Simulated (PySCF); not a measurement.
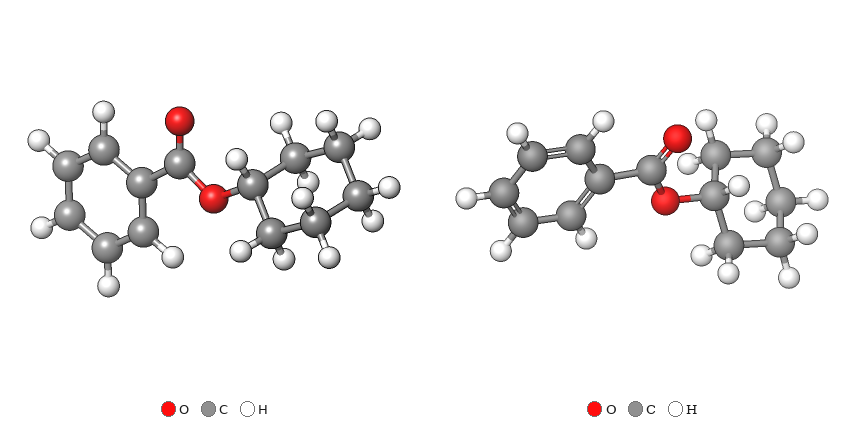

Both panels show the same species.

Computed geometry: GFN2-xTB optimisation. No frequency run is at hand to confirm it as a minimum.

**What is the molecular formula?**

C13H16O2, 31 atoms: 13 carbon, 16 hydrogen and 2 oxygen.

**Count the bonded pairs by element.**

16 C–H, 13 C–C, 3 C–O.

**Give a SMILES string for it.**

O=C(OC1CCCCC1)c1ccccc1

**Give the symmetry (Schoenflies symbol).**

C1.

More results for the same structure follow; atom numbers are the same in all pictures, views and colours differ.

**Shape**

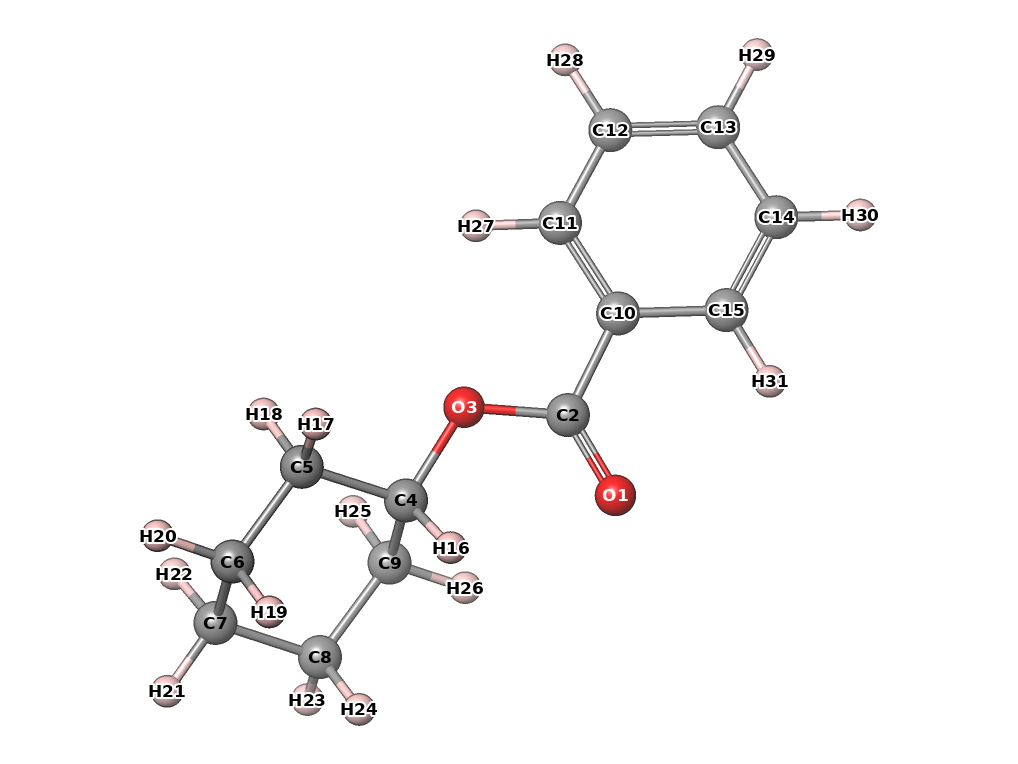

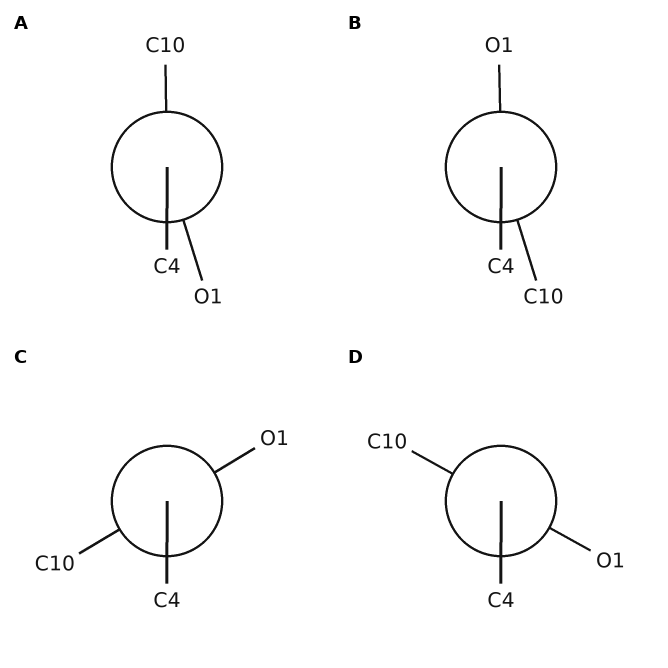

Depth is shown by fading: the farther an atom, the more it takes the colour of the background. Bonds that would overlap in a projection are set slightly apart. No frequency run is at hand to confirm it as a minimum.

**Which Newman projection shows the view along O3–C2, with O3 in front?**

A. The torsion angle C4–O3–C2–O1 is −1°, synperiplanar (eclipsed).

**Dipole moment**

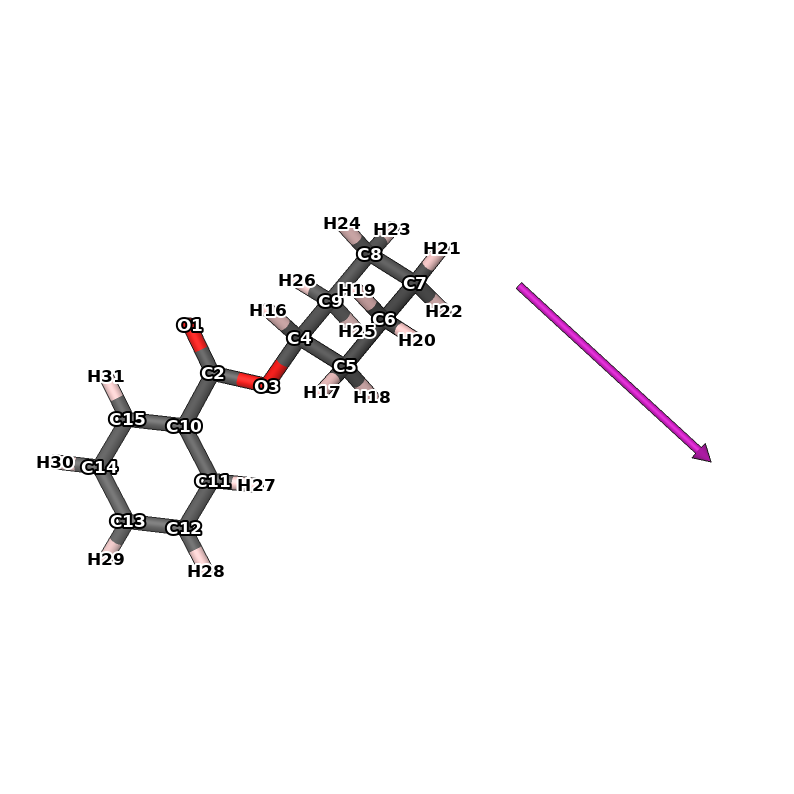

The arrow beside the molecule shows the direction of the dipole moment, from the negative to the positive end (its length means nothing). No frequency run is at hand to confirm it as a minimum. Method: KT3/pcSseg-1, gas phase (PySCF 2.14.0).

**How large is the dipole moment?**

1.91 D; it points from the side of H31 to the side of H18, H20, H22 (the outermost atoms at the two ends).

**NMR shielding**

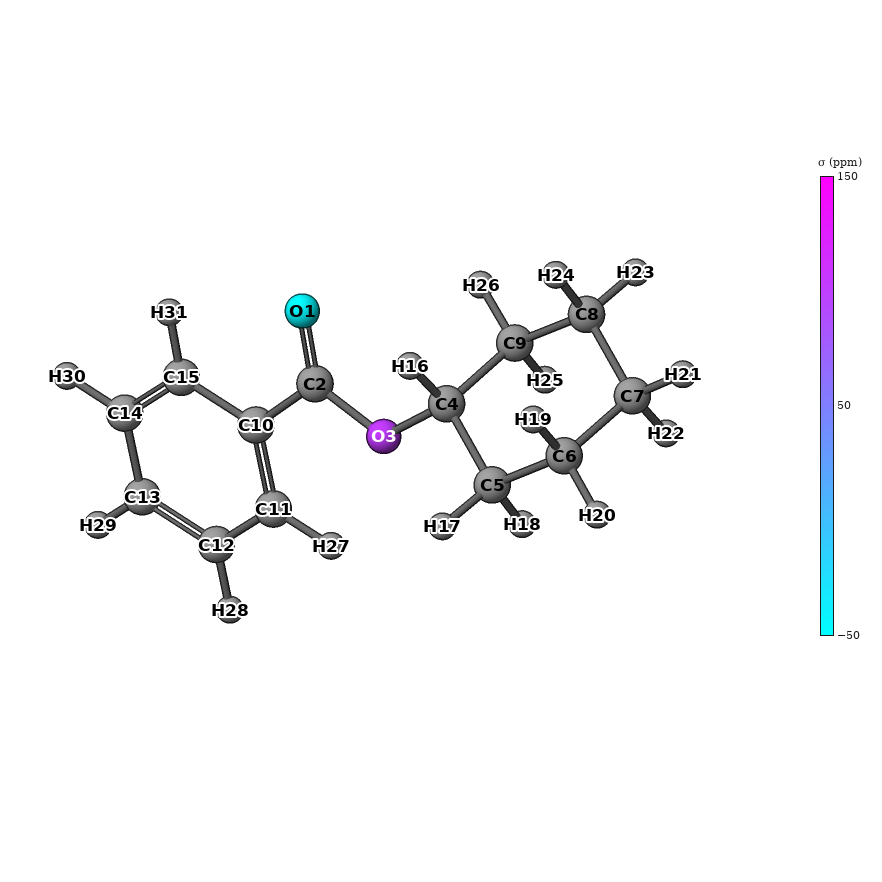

Atoms are coloured by their isotropic NMR shieldings (O only, the others grey). No frequency run is at hand to confirm it as a minimum. Properties computed with GIAO KT3/pcSseg-1 NMR shielding, non-relativistic, gas phase (PySCF 2.14.0).

List the isotropic NMR shieldings of the O atoms.

```json
{"atom": "O1", "σ (ppm)": "−45.2"}
{"atom": "O3", "σ (ppm)": "102.8"}
```

**Ring current**

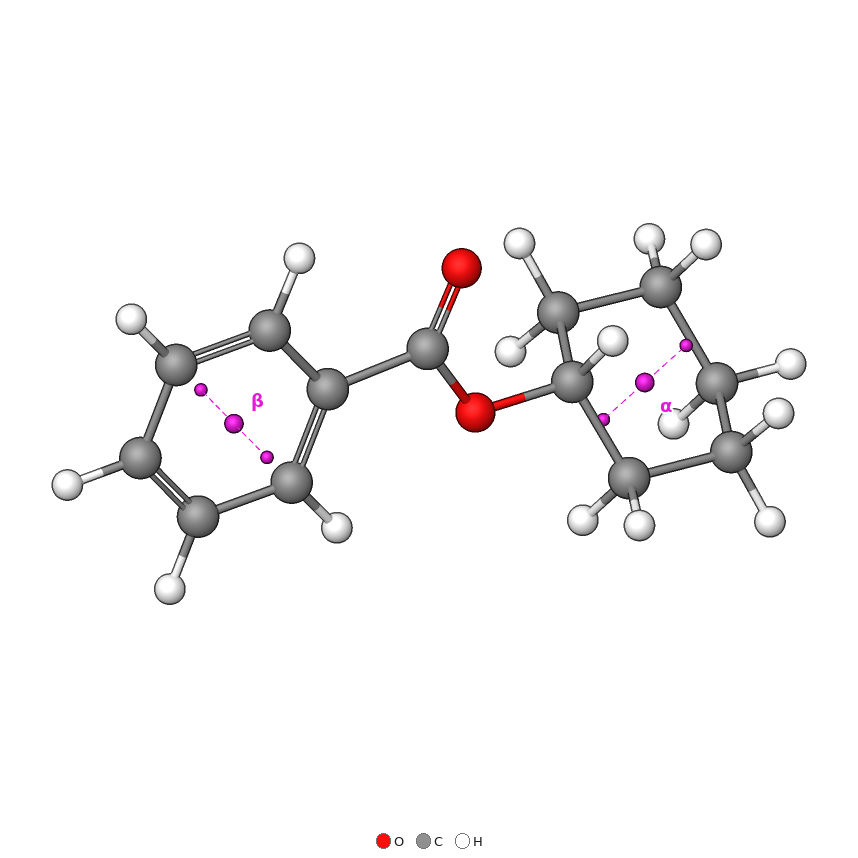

The small points mark where nucleus-independent chemical shifts (NICS) were computed: at the centre of each lettered ring and 1 Å above and below it. No frequency run is at hand to confirm it as a minimum. Method: GIAO KT3/pcSseg-1 NMR shielding, non-relativistic, gas phase (PySCF 2.14.0).

Give NICS(0), NICS(1) and the out-of-plane component NICS(1)zz for each ring (means of the two sides).

```json
{"ring": "α", "members": "C6", "NICS(0)": "−2.7", "NICS(1)": "−2.3", "NICS(1)zz": "2.8"}
{"ring": "β", "members": "C6", "NICS(0)": "−8.5", "NICS(1)": "−10.9", "NICS(1)zz": "−26.9"}
```

Values in ppm.

**What do the values say about the ring currents?**

Ring α: weak, as in a non-aromatic ring. Ring β: diatropic, as in an aromatic ring. NICS is one index among several.

The KT3/pcSseg-1 NMR shielding run behind this (31 atoms in its input) took 27 s of wall time on one thread of Arm Neoverse V1, with a peak memory of 0.57 GiB. The host was shared, so the time is rough.
